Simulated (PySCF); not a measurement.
# C3H6F2O: core binding energies at several levels of theory, part 3 of 4

PySCF 2.14.0. Atoms count from 0. Earlier steps stand in the parts before.

### Step 8. Core holes by ΔSCF: SCAN, X2C

The job: settings as JSON, then the geometry in Å.

```
{"job": {"kind": "xps", "basis": "pcX-1"}, "charge": 0, "multiplicity": 1}
C      1.737287    -0.668028     0.238313
O      0.753580     0.322014     0.069446
C     -0.496498    -0.150840    -0.179892
F     -0.579551    -0.667692    -1.456627
C     -1.488230     0.985172    -0.092904
F     -1.596891     1.410584     1.198729
H      1.482065    -1.346549     1.073149
H      1.871048    -1.265298    -0.678626
H      2.679588    -0.156896     0.472654
H     -0.768178    -0.972638     0.514577
H     -2.467840     0.633358    -0.454565
H     -1.135629     1.811139    -0.732081
```

Level: delta-SCF UKS SCAN, pcX-1 on the ionised atom, pcseg-1 elsewhere, spin-free X2C.

What it wrote:

```text
ground state, core basis on atom 0 (C), 124 functions
  cycle   1  E = -392.78993913  |g| = 7.08e-01
  cycle   2  E = -392.64264286  |g| = 1.17e+00
  cycle   3  E = -392.87341471  |g| = 9.07e-02
  cycle   4  E = -392.87481060  |g| = 4.37e-02
  cycle   5  E = -392.87513404  |g| = 1.41e-02
  cycle   6  E = -392.87516349  |g| = 4.43e-03
  cycle   7  E = -392.87516585  |g| = 5.93e-04
  cycle   8  E = -392.87516725  |g| = 4.15e-04
  E(ground) = -392.87719017 Eh
hole in C 1s of atom 0
  cycle   1  E = -381.57730195  |g| = 1.49e+00
  cycle   2  E = -379.65057131  |g| = 2.36e+00
  cycle   3  E = -381.92670392  |g| = 7.02e-01
  cycle   4  E = -382.06913357  |g| = 3.74e-01
  cycle   5  E = -382.11278160  |g| = 1.30e-01
  cycle   6  E = -382.11837558  |g| = 4.56e-02
  cycle   7  E = -382.11913483  |g| = 1.50e-02
  cycle   8  E = -382.11921175  |g| = 4.94e-03
  cycle   9  E = -382.11923068  |g| = 1.67e-03
  cycle  10  E = -382.11923484  |g| = 8.32e-04
  cycle  11  E = -382.11923667  |g| = 6.16e-04
  cycle  12  E = -382.11923581  |g| = 1.47e-04
  E(ion) = -382.12059472 Eh   <S^2> = 0.7720   hole on atom = 1.000   binding energy = 292.702 eV
ground state, core basis on atom 1 (O), 124 functions
  cycle   1  E = -392.87667464  |g| = 3.90e-02
  cycle   2  E = -392.87650950  |g| = 4.22e-02
  cycle   3  E = -392.87696414  |g| = 4.43e-03
  cycle   4  E = -392.87696780  |g| = 2.29e-03
  cycle   5  E = -392.87696932  |g| = 4.36e-04
  E(ground) = -392.87715222 Eh
hole in O 1s of atom 1
  cycle   1  E = -372.25075133  |g| = 2.22e+00
  cycle   2  E = -371.63814228  |g| = 2.28e+00
  cycle   3  E = -372.95380963  |g| = 5.56e-01
  cycle   4  E = -373.00566221  |g| = 3.81e-01
  cycle   5  E = -373.05145329  |g| = 6.47e-02
  cycle   6  E = -373.05278307  |g| = 1.33e-02
  cycle   7  E = -373.05284941  |g| = 5.50e-03
  cycle   8  E = -373.05286110  |g| = 1.87e-03
  cycle   9  E = -373.05286223  |g| = 9.39e-04
  cycle  10  E = -373.05286254  |g| = 2.36e-04
  E(ion) = -373.05476655 Eh   <S^2> = 0.7615   hole on atom = 1.000   binding energy = 539.395 eV
ground state, core basis on atom 2 (C), 124 functions
  cycle   1  E = -392.87440511  |g| = 3.42e-02
  cycle   2  E = -392.87418493  |g| = 4.59e-02
  cycle   3  E = -392.87459586  |g| = 8.49e-03
  cycle   4  E = -392.87460350  |g| = 4.63e-03
  cycle   5  E = -392.87460874  |g| = 5.48e-04
  cycle   6  E = -392.87460870  |g| = 2.15e-04
  E(ground) = -392.87687885 Eh
hole in C 1s of atom 2
  cycle   1  E = -381.49842638  |g| = 1.50e+00
  cycle   2  E = -379.76286072  |g| = 2.47e+00
  cycle   3  E = -381.91934813  |g| = 5.50e-01
  cycle   4  E = -381.94718468  |g| = 4.99e-01
  cycle   5  E = -382.03619187  |g| = 1.11e-01
  cycle   6  E = -382.03998095  |g| = 4.50e-02
  cycle   7  E = -382.04069822  |g| = 1.19e-02
  cycle   8  E = -382.04075076  |g| = 5.37e-03
  cycle   9  E = -382.04076854  |g| = 1.78e-03
  cycle  10  E = -382.04077096  |g| = 1.33e-03
  cycle  11  E = -382.04077180  |g| = 4.06e-04
  E(ion) = -382.04367135 Eh   <S^2> = 0.7726   hole on atom = 1.000   binding energy = 294.787 eV
ground state, core basis on atom 3 (F), 124 functions
  cycle   1  E = -392.87211543  |g| = 4.59e-02
  cycle   2  E = -392.87193568  |g| = 4.54e-02
  cycle   3  E = -392.87238809  |g| = 1.14e-02
  cycle   4  E = -392.87240523  |g| = 5.68e-03
  cycle   5  E = -392.87240936  |g| = 5.98e-04
  cycle   6  E = -392.87240990  |g| = 2.71e-04
  E(ground) = -392.87690072 Eh
hole in F 1s of atom 3
  cycle   1  E = -366.53175683  |g| = 2.57e+00
  cycle   2  E = -366.16078595  |g| = 2.28e+00
  cycle   3  E = -367.18384388  |g| = 7.57e-01
  cycle   4  E = -367.31508248  |g| = 4.93e-01
  cycle   5  E = -367.40389066  |g| = 6.28e-02
  cycle   6  E = -367.40498349  |g| = 3.44e-02
  cycle   7  E = -367.40546045  |g| = 6.89e-03
  cycle   8  E = -367.40547165  |g| = 3.02e-03
  cycle   9  E = -367.40547553  |g| = 5.71e-04
  cycle  10  E = -367.40547597  |g| = 1.60e-04
  E(ion) = -367.41581085 Eh   <S^2> = 0.7568   hole on atom = 1.000   binding energy = 692.832 eV
ground state, core basis on atom 4 (C), 124 functions
  cycle   1  E = -392.87434133  |g| = 4.49e-02
  cycle   2  E = -392.87394797  |g| = 6.42e-02
  cycle   3  E = -392.87467073  |g| = 9.03e-03
  cycle   4  E = -392.87467978  |g| = 4.17e-03
  cycle   5  E = -392.87468448  |g| = 1.06e-03
  cycle   6  E = -392.87468471  |g| = 1.70e-04
  E(ground) = -392.87719025 Eh
hole in C 1s of atom 4
  cycle   1  E = -381.55004009  |g| = 1.50e+00
  cycle   2  E = -378.61931899  |g| = 2.53e+00
  cycle   3  E = -381.73455027  |g| = 9.45e-01
  cycle   4  E = -382.01898838  |g| = 4.24e-01
  cycle   5  E = -382.08214377  |g| = 1.39e-01
  cycle   6  E = -382.08746803  |g| = 5.98e-02
  cycle   7  E = -382.08886672  |g| = 1.56e-02
  cycle   8  E = -382.08894767  |g| = 7.17e-03
  cycle   9  E = -382.08897088  |g| = 2.27e-03
  cycle  10  E = -382.08897400  |g| = 1.84e-03
  cycle  11  E = -382.08897457  |g| = 6.45e-04
  cycle  12  E = -382.08897491  |g| = 2.55e-04
  E(ion) = -382.09214567 Eh   <S^2> = 0.7707   hole on atom = 1.000   binding energy = 293.476 eV
ground state, core basis on atom 5 (F), 124 functions
  cycle   1  E = -392.87158954  |g| = 4.64e-02
  cycle   2  E = -392.87142410  |g| = 4.47e-02
  cycle   3  E = -392.87189324  |g| = 1.13e-02
  cycle   4  E = -392.87191079  |g| = 5.95e-03
  cycle   5  E = -392.87191619  |g| = 4.22e-04
  E(ground) = -392.87619994 Eh
hole in F 1s of atom 5
  cycle   1  E = -366.53855650  |g| = 2.57e+00
  cycle   2  E = -365.21325612  |g| = 2.50e+00
  cycle   3  E = -366.88984167  |g| = 1.05e+00
  cycle   4  E = -367.35876335  |g| = 3.49e-01
  cycle   5  E = -367.38550735  |g| = 1.91e-01
  cycle   6  E = -367.39755076  |g| = 6.63e-02
  cycle   7  E = -367.39900295  |g| = 2.13e-02
  cycle   8  E = -367.39914666  |g| = 3.78e-03
  cycle   9  E = -367.39915239  |g| = 8.37e-04
  cycle  10  E = -367.39915240  |g| = 3.35e-04
  E(ion) = -367.40905020 Eh   <S^2> = 0.7564   hole on atom = 1.000   binding energy = 692.996 eV
```

Wall time 29 s (1 thread of Arm Neoverse V2, shared host); peak memory 0.55 GiB.

Binding energies by hole, beside the orbital energy of the ground state; the difference holds orbital relaxation and, for a density functional, its self-interaction error:

| hole | stands for | environment | ΔSCF (eV) | −ε (eV) | ⟨S²⟩ |
| --- | --- | --- | --- | --- | --- |
| C1s on C0 | C0 | methyl carbon bonded to O | 292.70 | 275.1 | 0.772 |
| O1s on O1 | O1 | ether oxygen | 539.39 | 517.2 | 0.761 |
| C1s on C2 | C2 | sp3 CH bonded to F and O | 294.79 | 277.2 | 0.773 |
| F1s on F3 | F3 | fluorine on an sp3 carbon | 692.83 | 666.3 | 0.757 |
| C1s on C4 | C4 | sp3 CH2 bonded to F | 293.48 | 275.8 | 0.771 |
| F1s on F5 | F5 | fluorine on an sp3 carbon | 693.00 | 666.1 | 0.756 |

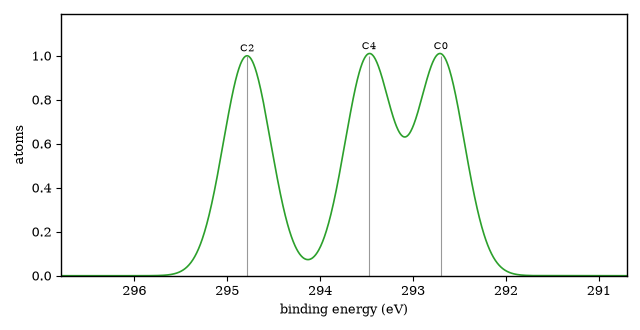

The C1s photoelectron lines, weighted by the number of atoms. Lines are broadened to a width of 0.60 eV (Gaussian).

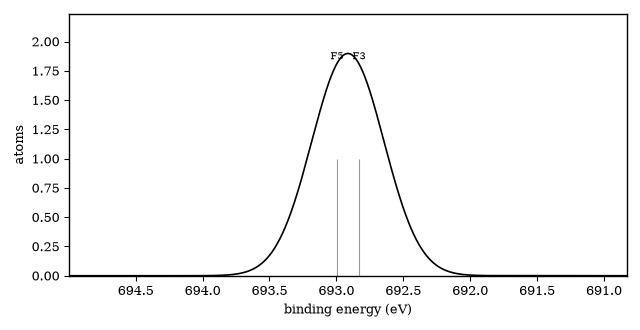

The F1s photoelectron lines, weighted by the number of atoms. Lines are broadened to a width of 0.60 eV (Gaussian).

### Step 9. X-ray photoelectron lines: SCAN, X2C

The job, as its differences from that of step 8:

```diff
@@ -1,2 +1,2 @@
-{"job": {"kind": "xps", "basis": "pcX-1"}, "charge": 0, "multiplicity": 1}
+{"job": {"kind": "xps", "basis": "def2-TZVP"}, "charge": 0, "multiplicity": 1}
 C      1.737287    -0.668028     0.238313
```

Level: delta-SCF UKS SCAN, def2-TZVP on the ionised atom, pcseg-1 elsewhere, spin-free X2C.

What it wrote:

```text
ground state, core basis on atom 0 (C), 131 functions
  cycle   1  E = -392.80980040  |g| = 7.09e-01
  cycle   2  E = -392.65797034  |g| = 1.18e+00
  cycle   3  E = -392.89403188  |g| = 9.38e-02
  cycle   4  E = -392.89550412  |g| = 4.68e-02
  cycle   5  E = -392.89586258  |g| = 1.48e-02
  cycle   6  E = -392.89589738  |g| = 4.30e-03
  cycle   7  E = -392.89590099  |g| = 6.14e-04
  cycle   8  E = -392.89590202  |g| = 3.97e-04
  E(ground) = -392.89824878 Eh
hole in C 1s of atom 0
  cycle   1  E = -381.59772056  |g| = 1.46e+00
  cycle   2  E = -379.72812537  |g| = 2.22e+00
  cycle   3  E = -381.92346131  |g| = 7.13e-01
  cycle   4  E = -382.07560879  |g| = 3.73e-01
  cycle   5  E = -382.12023699  |g| = 1.32e-01
  cycle   6  E = -382.12608114  |g| = 4.77e-02
  cycle   7  E = -382.12691191  |g| = 1.65e-02
  cycle   8  E = -382.12700582  |g| = 4.75e-03
  cycle   9  E = -382.12702606  |g| = 1.87e-03
  cycle  10  E = -382.12703056  |g| = 7.79e-04
  cycle  11  E = -382.12703273  |g| = 3.99e-04
  E(ion) = -382.12843417 Eh   <S^2> = 0.7710   hole on atom = 1.000   binding energy = 293.062 eV
ground state, core basis on atom 1 (O), 131 functions
  cycle   1  E = -392.92055506  |g| = 3.76e-02
  cycle   2  E = -392.92012118  |g| = 6.05e-02
  cycle   3  E = -392.92078396  |g| = 8.20e-03
  cycle   4  E = -392.92079316  |g| = 2.86e-03
  cycle   5  E = -392.92079491  |g| = 7.74e-04
  cycle   6  E = -392.92079594  |g| = 2.20e-04
  E(ground) = -392.92187467 Eh
hole in O 1s of atom 1
  cycle   1  E = -372.28755247  |g| = 2.14e+00
  cycle   2  E = -371.69683844  |g| = 2.08e+00
  cycle   3  E = -372.94974218  |g| = 6.10e-01
  cycle   4  E = -373.03271235  |g| = 3.67e-01
  cycle   5  E = -373.07436487  |g| = 6.87e-02
  cycle   6  E = -373.07594431  |g| = 1.28e-02
  cycle   7  E = -373.07601090  |g| = 4.34e-03
  cycle   8  E = -373.07601813  |g| = 2.00e-03
  cycle   9  E = -373.07601964  |g| = 8.95e-04
  cycle  10  E = -373.07602026  |g| = 2.39e-04
  E(ion) = -373.07822906 Eh   <S^2> = 0.7613   hole on atom = 1.000   binding energy = 539.973 eV
ground state, core basis on atom 2 (C), 131 functions
  cycle   1  E = -392.90139506  |g| = 6.00e-02
  cycle   2  E = -392.90013670  |g| = 1.03e-01
  cycle   3  E = -392.90199015  |g| = 7.10e-03
  cycle   4  E = -392.90199784  |g| = 3.91e-03
  cycle   5  E = -392.90200033  |g| = 5.73e-04
  cycle   6  E = -392.90199817  |g| = 1.86e-04
  E(ground) = -392.90473379 Eh
hole in C 1s of atom 2
  cycle   1  E = -381.52692879  |g| = 1.47e+00
  cycle   2  E = -379.83189777  |g| = 2.34e+00
  cycle   3  E = -381.92110431  |g| = 5.75e-01
  cycle   4  E = -381.97044518  |g| = 4.78e-01
  cycle   5  E = -382.05190561  |g| = 1.09e-01
  cycle   6  E = -382.05549330  |g| = 4.60e-02
  cycle   7  E = -382.05624335  |g| = 1.22e-02
  cycle   8  E = -382.05630069  |g| = 5.12e-03
  cycle   9  E = -382.05631758  |g| = 2.01e-03
  cycle  10  E = -382.05632092  |g| = 1.43e-03
  cycle  11  E = -382.05632142  |g| = 4.38e-04
  E(ion) = -382.05924420 Eh   <S^2> = 0.7715   hole on atom = 1.000   binding energy = 295.121 eV
ground state, core basis on atom 3 (F), 131 functions
  cycle   1  E = -392.93301275  |g| = 5.71e-02
  cycle   2  E = -392.93238728  |g| = 8.23e-02
  cycle   3  E = -392.93332237  |g| = 1.34e-02
  cycle   4  E = -392.93334613  |g| = 5.17e-03
  cycle   5  E = -392.93335089  |g| = 9.16e-04
  cycle   6  E = -392.93335088  |g| = 2.51e-04
  E(ground) = -392.93815915 Eh
hole in F 1s of atom 3
  cycle   1  E = -366.58024534  |g| = 2.46e+00
  cycle   2  E = -366.23400903  |g| = 2.05e+00
  cycle   3  E = -367.19583276  |g| = 7.98e-01
  cycle   4  E = -367.37179035  |g| = 4.45e-01
  cycle   5  E = -367.44234406  |g| = 6.92e-02
  cycle   6  E = -367.44377245  |g| = 3.31e-02
  cycle   7  E = -367.44421592  |g| = 6.35e-03
  cycle   8  E = -367.44422595  |g| = 3.25e-03
  cycle   9  E = -367.44422924  |g| = 6.12e-04
  cycle  10  E = -367.44422870  |g| = 1.63e-04
  E(ion) = -367.45545389 Eh   <S^2> = 0.7566   hole on atom = 1.000   binding energy = 693.420 eV
ground state, core basis on atom 4 (C), 131 functions
  cycle   1  E = -392.89847143  |g| = 6.82e-02
  cycle   2  E = -392.89715020  |g| = 1.14e-01
  cycle   3  E = -392.89916039  |g| = 8.46e-03
  cycle   4  E = -392.89917240  |g| = 3.29e-03
  cycle   5  E = -392.89917368  |g| = 9.11e-04
  cycle   6  E = -392.89917431  |g| = 2.57e-04
  E(ground) = -392.90220980 Eh
hole in C 1s of atom 4
  cycle   1  E = -381.57397256  |g| = 1.46e+00
  cycle   2  E = -378.68484190  |g| = 2.39e+00
  cycle   3  E = -381.70314673  |g| = 9.90e-01
  cycle   4  E = -382.01544430  |g| = 4.55e-01
  cycle   5  E = -382.09145566  |g| = 1.53e-01
  cycle   6  E = -382.09788537  |g| = 7.58e-02
  cycle   7  E = -382.10008395  |g| = 2.09e-02
  cycle   8  E = -382.10023980  |g| = 7.43e-03
  cycle   9  E = -382.10026304  |g| = 3.28e-03
  cycle  10  E = -382.10026730  |g| = 1.74e-03
  cycle  11  E = -382.10026791  |g| = 6.16e-04
  cycle  12  E = -382.10027010  |g| = 2.61e-04
  E(ion) = -382.10346088 Eh   <S^2> = 0.7694   hole on atom = 1.000   binding energy = 293.849 eV
ground state, core basis on atom 5 (F), 131 functions
  cycle   1  E = -392.93435685  |g| = 5.66e-02
  cycle   2  E = -392.93379927  |g| = 7.98e-02
  cycle   3  E = -392.93467947  |g| = 1.10e-02
  cycle   4  E = -392.93469246  |g| = 4.02e-03
  cycle   5  E = -392.93469800  |g| = 5.17e-04
  cycle   6  E = -392.93469866  |g| = 1.97e-04
  E(ground) = -392.93910488 Eh
hole in F 1s of atom 5
  cycle   1  E = -366.58600842  |g| = 2.45e+00
  cycle   2  E = -365.23398341  |g| = 2.30e+00
  cycle   3  E = -366.86872518  |g| = 1.11e+00
  cycle   4  E = -367.40071251  |g| = 3.34e-01
  cycle   5  E = -367.42395719  |g| = 1.98e-01
  cycle   6  E = -367.43663656  |g| = 7.18e-02
  cycle   7  E = -367.43838515  |g| = 2.18e-02
  cycle   8  E = -367.43853048  |g| = 4.70e-03
  cycle   9  E = -367.43853984  |g| = 8.12e-04
  cycle  10  E = -367.43854060  |g| = 3.71e-04
  E(ion) = -367.44906490 Eh   <S^2> = 0.7562   hole on atom = 1.000   binding energy = 693.619 eV
```

Wall time 33 s (1 thread of Arm Neoverse V2, shared host); peak memory 0.55 GiB.

The holes in one table. −ε is the ground-state orbital energy:

| hole | stands for | environment | ΔSCF (eV) | −ε (eV) | ⟨S²⟩ |
| --- | --- | --- | --- | --- | --- |
| C1s on C0 | C0 | methyl carbon bonded to O | 293.06 | 275.1 | 0.771 |
| O1s on O1 | O1 | ether oxygen | 539.97 | 517.4 | 0.761 |
| C1s on C2 | C2 | sp3 CH bonded to F and O | 295.12 | 277.2 | 0.771 |
| F1s on F3 | F3 | fluorine on an sp3 carbon | 693.42 | 666.8 | 0.757 |
| C1s on C4 | C4 | sp3 CH2 bonded to F | 293.85 | 275.8 | 0.769 |
| F1s on F5 | F5 | fluorine on an sp3 carbon | 693.62 | 666.6 | 0.756 |

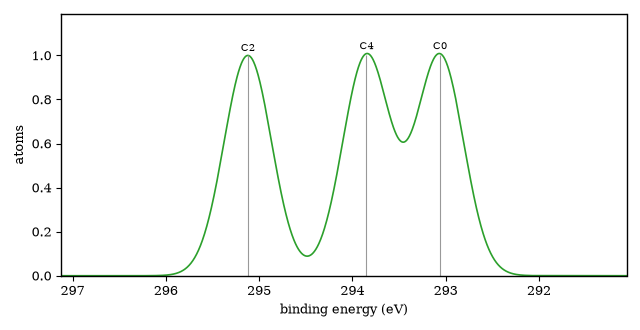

The C1s photoelectron lines, weighted by the number of atoms. Lines are broadened to a width of 0.60 eV (Gaussian).

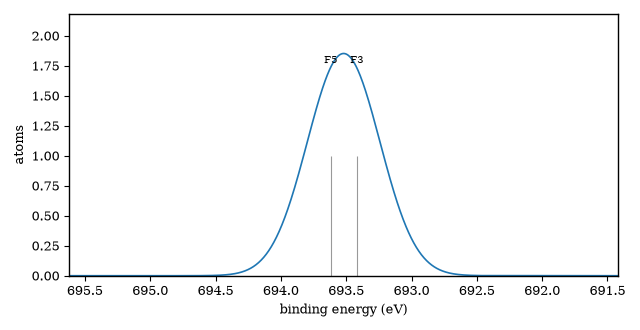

The F1s photoelectron lines, weighted by the number of atoms. Lines are broadened to a width of 0.60 eV (Gaussian).

(Part 3 of 4 ends here.)
